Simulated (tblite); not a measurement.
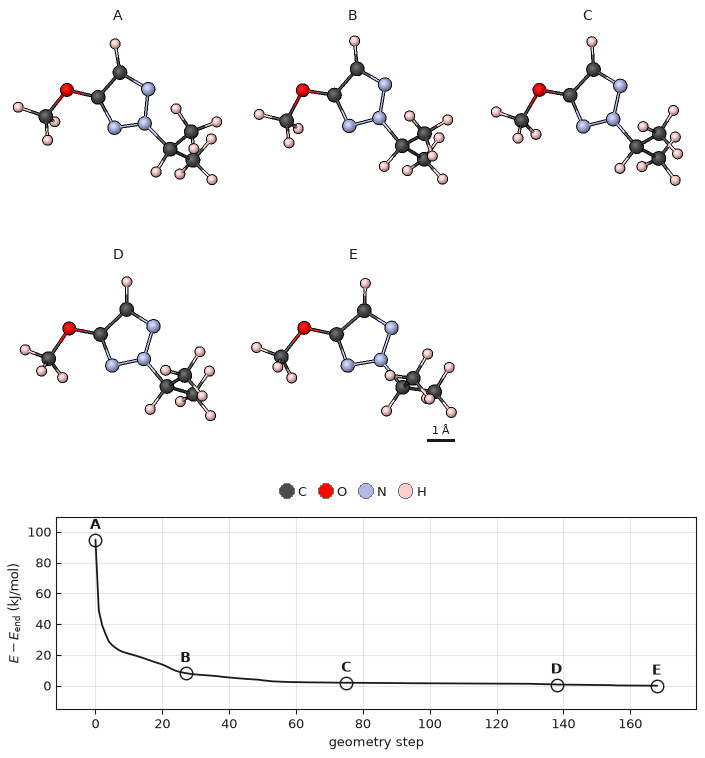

Frames of a relaxation of C6H11N3O, marked on the history of the run. The picture is a ball-and-stick view, seen at a tilt.

Computed with GFN2-xTB geometry optimisation, gas phase in tblite. 

What happens along the run?

The atom that moves furthest after the best rigid fit is an H atom (1.40 Å). Largest moves by element: H 1.40 Å, N 0.73 Å, C 0.72 Å, O 0.10 Å. Some distances before and after: C–H 1.138 → 1.087 Å, C–C 1.485 → 1.526 Å, C–H 1.107 → 1.068 Å, C–N 1.357 → 1.323 Å. Bond angles that change, for instance: N–N–N 106.6° → 114.9°, C–N–N 112.3° → 104.3°, C–N–N 129.8° → 122.1°. Among other motions, torsion angles change about C–C by about 45°, C–N by about 40°, C–O by about 25°. Over 168 geometry steps the energy falls by 94.7 kJ/mol. From step 0 to 27: an H atom moves most (0.46 Å), energy −86.5 kJ/mol. From step 27 to 75: H atoms move most (0.51 Å), energy −6.23 kJ/mol. From step 75 to 138: an H atom moves most (0.42 Å), energy −1.15 kJ/mol. From step 138 to 168: H atoms move most (0.46 Å), energy −0.75 kJ/mol.

```
step  E − E(0), kJ/mol
   0              0.00
   1            -45.89
   2            -55.37
   3            -61.03
   4            -65.99
   5            -68.38
   6            -70.08
   7            -71.52
   8            -72.57
   9            -73.27
  10            -73.87
  18            -79.51
  27            -86.53
  35            -88.20
  43            -89.92
  52            -91.70
  60            -92.40
  68            -92.62
  77            -92.78
  85            -92.89
  93            -93.06
 101            -93.14
 110            -93.26
 118            -93.33
 126            -93.36
 135            -93.80
 143            -94.09
 151            -94.22
 160            -94.62
 168            -94.66
```
